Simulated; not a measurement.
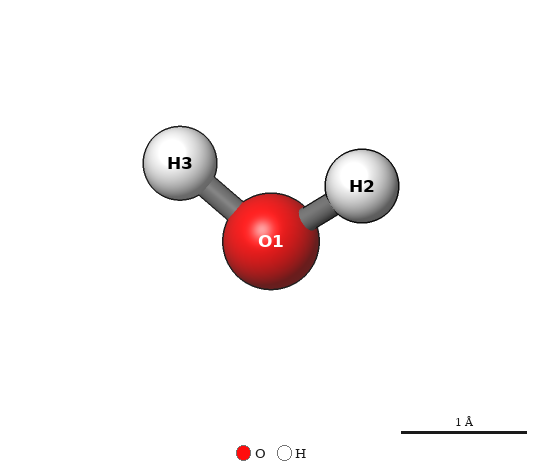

The atoms are numbered. Computed geometry: PBE0-D4/def2-TZVP optimisation.

Describe the coordination of atom 1.

Answer. O1 has 2 neighbours (H2 at 0.96, H3 at 0.96 Å); the arrangement is bent.

Time and hardware: the PBE0-D4/def2-TZVP relaxation behind this (3 atoms in its input) took 2.9 s of wall time on 4 threads of Intel Xeon at 2.5 GHz. The host was shared, so the time is rough. The program was a development build.
